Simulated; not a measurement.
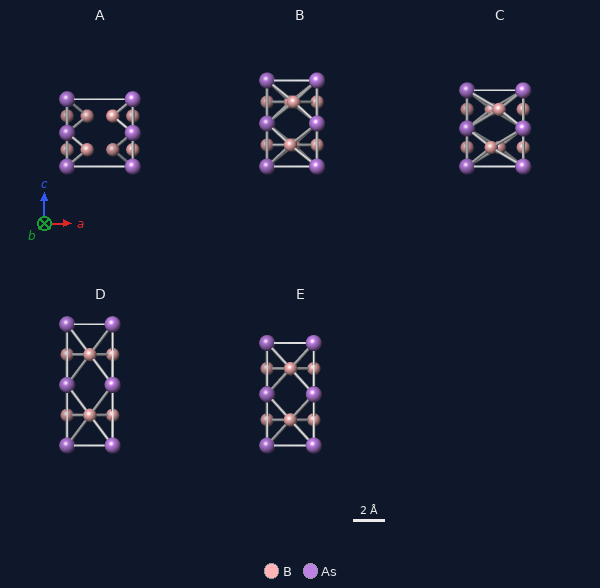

5 geometries from one relaxation of a crystal of B$_{3}$As (a generated structure, set up in P6_3/mcm) (coarse preliminary run), in shuffled order. The picture is a ball-and-stick view of the cell of the calculation, seen along the b axis.

All numbers below come from DFT PBE, scalar-relativistic, plane waves, PAW. Set-up: plane-wave cutoff 420 eV; k-point mesh 6 × 6 × 4; occupations gaussian; smearing width 0.1 eV; no spin polarisation; cell and atoms relaxed; force threshold 0.04 eV/Å; at most 70 steps.

Q: Put them in the order of the run, from the start to the converged end.

A: A, C, B, E, D. They are steps 0, 4, 7, 12, 23, at +3051 meV per atom, +1162 meV per atom, +692 meV per atom, +357 meV per atom relative to the last. The energy falls by 3051 meV per atom in 20 accepted moves (23 points after the start). Largest force component: 7.9 eV/Å at the start, 0.00034 eV/Å at the end. The pressure goes from 59.76 to 0.04 GPa. At 3 points the geometry stayed and the basis and grid were re-selected for the new cell (energy shift of 195 meV per atom at most each time). The largest moves relative to the cell, 0.67 Å, are those of B atoms. As stays in place. Cell: a = b 4.955 → 3.434 Å (−30.7 %), c 4.403 → 7.935 Å (+80.2 %). Volume −13.4 %. Some distances before and after: As–As 2.201 → 3.967 Å, B–B 2.991 → 1.717 Å, As–B 3.617 → 2.624 Å, As–B 1.868 → 2.623 Å. Near contacts open, among them: As–As (2.20 → 3.97 Å). The space group (tolerance 0.01 Å) goes from P6_3/mcm (No. 193) to P6/mmm (No. 191). Cost: 3.8 min on 1 thread of Intel(R) Xeon(R) Processor @ 2.50GHz (Skylake/Cascade Lake), with other jobs on the host, peak memory 0.41 GiB.
